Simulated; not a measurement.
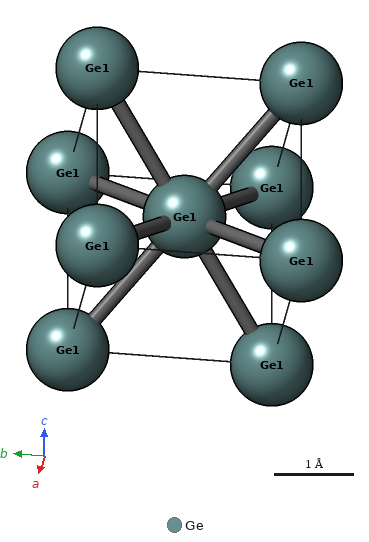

*The structure (ball-and-stick view of the cell 2 times as large as that of the calculation, set on its symmetry axes, seen at an oblique angle; atoms are numbered from 1 in the order of the input). An atom can appear more than once, as a periodic image.*

Near neighbours in the periodic cell (some may lie outside the picture): Ge has 8 Ge at 2.27 Å.

## Single-point calculation of Ge

Ge (Im-3m, 1 atom in the cell), computed with DFT, PBEsol, PAW with the program's default frozen-core files, scalar-relativistic, no spin polarisation.

Its volume is 0.49 times that of the source entry. It belongs to a series of runs on one base structure; here: volume scaled by 0.492, to set the pressure. Figures and captions count atoms from 1; the log counts them from 0 in places.

## Input
```yaml
crystal:
  lattice:
    - [-1.3078878886, 1.3078878886, 1.3078878886]
    - [1.3078878886, -1.3078878886, 1.3078878886]
    - [1.3078878886, 1.3078878886, -1.3078878886]
  atoms:
    - { symbol: Ge, position: [0.0, 0.0, 0.0] }
kpoints:
  mp_grid: { grid: [20, 20, 20] }
scf:
  occupations: { method: fermi_dirac, width: 0.05 }
hamiltonian:
  xc: pbesol
  pseudopotentials: { kind: paw }
output:
  forces: true
  stress: true
  eigenvalues: true
```

Run on 1 thread of Arm Neoverse V2, 112 GiB of memory available, shared host.

Run as:
```bash
dft run input.yaml --threads 1 --pin off --max-ram 3584MiB --backend cpu --events-out ev --progress --plain --runs-dir out
```

## What the program printed
```
Engine: dft, aarch64-unknown-linux-gnu
Pseudopotentials: kind: paw
Pseudopotential: Ge, paw, valence charge 14, recommended cutoff 420 eV (normal), Ge.paw
Functional definition: PBEsol
  exchange = pbesol_x
  correlation = pbesol_c
Crystal: 1 atoms, lattice volume = 8.949 Å³
Basis set: ecut = 420 eV, 177 PW (Γ), exchange–correlation on 32×32×32 points (8 copies of the dense FFT grid, shifted against one another)
Bands: 11, of which v1, the nominal top of the filled ones, is band 7 counted from 1 (6 counted from 0)
Symmetry: 48 space group operations
Space group: Im-3m (ITA 229), of the structure as read, at distance tolerance 2.1e-5 Å
k-points: 256 of 8000
Non-local potential: Ge, projectors of the file, l = 0: 2, l = 1: 2, l = 2: 3, l = 3: 1
PAW form: soft (Blöchl's): semilocal exchange-correlation on the pseudo side does not see the compensation charge
PAW frozen core: Ge, regenerated for the run's functional, and the local potential with it (the file was generated under x = pbe(κ = 0.804, μ = 0.2195149727645171), c = pbe(β = 0.06672455060314922))
PAW one-centre angular grid: Ge, 590 points (default); XC on 64 Gauss nodes
Initial density: superposition of atomic densities (neutral atoms: chi_scale 0, normalization atom), corrected by the library's trained network
Initial wavefunctions: pseudopotential atomic-orbital guess
Functional: x = pbesol(κ = 0.804, μ = 0.12345679012345678), c = pbesol(β = 0.046)
SCF iter   1: F=—  HF=-4249.170380 eV  |F-HF|=—  |Δ(HF+E_count)|=         —  Δρ=1.84e-2  dr2=8.54e-3  ethr=1.77e-3  ⟨swp⟩=5.2  Hψ=15256  notcnv=0
preconditioner: auto → none  [metal: Δε(μ)=0.072 eV  Ē_g=33.670 eV  σ=0.050 eV  W_gap=0.34  n_scr=0 (ndim 8)  ℏωp=46.4 eV  f_vac=0.000  D(μ)=0.28/eV (n_scr^D=0)]
SCF iter   2: F=—  HF=-4249.167112 eV  |F-HF|=—  |Δ(HF+E_count)|=   3.27e-3  Δρ=7.18e-3  dr2=1.22e-3  ethr=6.10e-5  ⟨swp⟩=3.0  Hψ=7511  notcnv=0  defer=62
SCF iter   3: F=—  HF=-4249.167036 eV  |F-HF|=—  |Δ(HF+E_count)|=   7.60e-5  Δρ=1.98e-3  dr2=9.73e-5  ethr=8.73e-6  ⟨swp⟩=1.0  Hψ=2752  notcnv=0  defer=62
SCF iter   4: F=—  HF=-4249.167020 eV  |F-HF|=—  |Δ(HF+E_count)|=   1.60e-5  Δρ=1.08e-4  dr2=3.97e-7  ethr=6.95e-7  ⟨swp⟩=2.2  Hψ=4142  notcnv=0  defer=63
iter 5 did not close the SCF: its close was put off for the readings that it lacked (scf_convergence_deferred on its scf_iter line)
SCF iter   5: F=-4249.167019 eV  HF=-4249.167019 eV  |F-HF|=3.09e-9  |Δ(HF+E_count)|=   3.63e-7  Δρ=8.95e-6  dr2=1.33e-9  ethr=2.84e-9  ⟨swp⟩=2.0  Hψ=4537  notcnv=0  defer=63
SCF iter   6: F=-4249.167019 eV  HF=-4249.167019 eV  |F-HF|=6.18e-11  |Δ(HF+E_count)|=   3.19e-9  Δρ=1.08e-6  dr2=5.10e-11  ethr=9.47e-12  ⟨swp⟩=2.6  Hψ=8209  notcnv=0
SCF 1 converged in 6 iterations: F = -4249.167019 eV  dr2 = 5.10e-11
  greatest PAW one-centre occupation: 0.999 electrons in one spin orbital (limit 2), on the Ge atom at site 0 (counted from 0), in its partial waves of l = 2
```

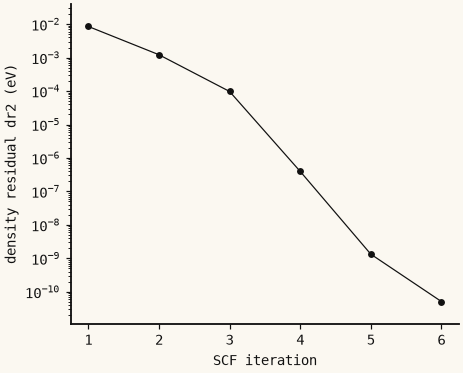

*Convergence of the self-consistent field: density residual dr2 against the SCF iteration.*

The residual falls at every step.

```
SCF converged after 6 iterations
Free energy (F): -4249.167019 eV
Harris-Foulkes:  -4249.167019 eV  (|F-HF|=6.18e-11)
Internal energy: -4249.164764 eV  (E = F + TS)
E sigma→0 (E₀):  -4249.165892 eV
Entropy (-TS):   -0.002255 eV (-2.255 meV/atom)
Fermi energy:    27.186830 eV
--- Per-component energies (eV) ---
  E_band       = 85.095014
  E_kinetic    = 129.265072
  E_local      = -1475.453052  (includes V_loc(G=0)·N_el)
  E_nonlocal   = 424.236433
  E_hartree    = 696.600391
  E_xc         = -83.430160
  E_vxc        = -75.594910  (∫ρ·V_xc dr)
  E_paw        = -1977.998796  (= ΣΔE_a)
  E_vpaw       = -310.559120  (= ΣTr[D̂ρ^β])
  E_aug_tail   = 0.000173  (compensation charges beyond the density's cutoff)
  E_ewald      = -1963.302761
  E_core_change = 0.917936  (= ΣΔE_core)
  E_smearing   = -0.002255  (= −TS)
  E_closure    = -0.000000  (closes the sum)
  Σ components = -4249.167019   (vs F -4249.167019, Δ=0.00e0)
--- Forces (eV/Å), atoms counted from 1 ---
  atom   1  Ge     0.00000000    -0.00000000     0.00000000
  max |Σ_I F_I| component: 7.40e-32 eV/Å
--- Stress (GPa, compression-positive) ---
      270.465622       0.000000       0.000000
       -0.000000     270.465622       0.000000
       -0.000000      -0.000000     270.465622
  P = ⅓ Tr σ = 270.4656 GPa (2704.656 kbar)
--- Band table (eV; the first three rows and the last of 256) ---
  k-point 0: bands = ["0.7874", "0.7874", "0.7874", "1.3863", "1.3863", "4.9781", "47.5595", "47.5595", "47.5595", "48.0348", "48.0348"]
  k-point 1: bands = ["0.7801", "0.7914", "0.8101", "1.3788", "1.3865", "5.0925", "44.9026", "46.1091", "46.6829", "46.8520", "47.4537"]
  k-point 2: bands = ["0.7588", "0.7993", "0.8761", "1.3582", "1.3870", "5.4384", "41.2637", "44.1724", "45.0076", "45.3815", "46.7459"]
  k-point 255: bands = ["0.3663", "0.3663", "1.6741", "1.6741", "1.6741", "25.4777", "25.4777", "25.4777", "30.5895", "30.5895", "32.3654"]
```

## Results in brief

```tsv
quantity	value
outcome	converged
space group (tolerance 0.01 Å)	Im-3m (229)
electrons treated	14
free energy	−4249.1670 eV
Fermi energy	27.187 eV
pressure	270.47 GPa
largest force (length of the vector)	under 0.001 eV/Å
wall time	1.9 s
peak memory	0.28 GiB
```

The cell is under a pressure of 270 GPa at this level, so it is not at its equilibrium volume.
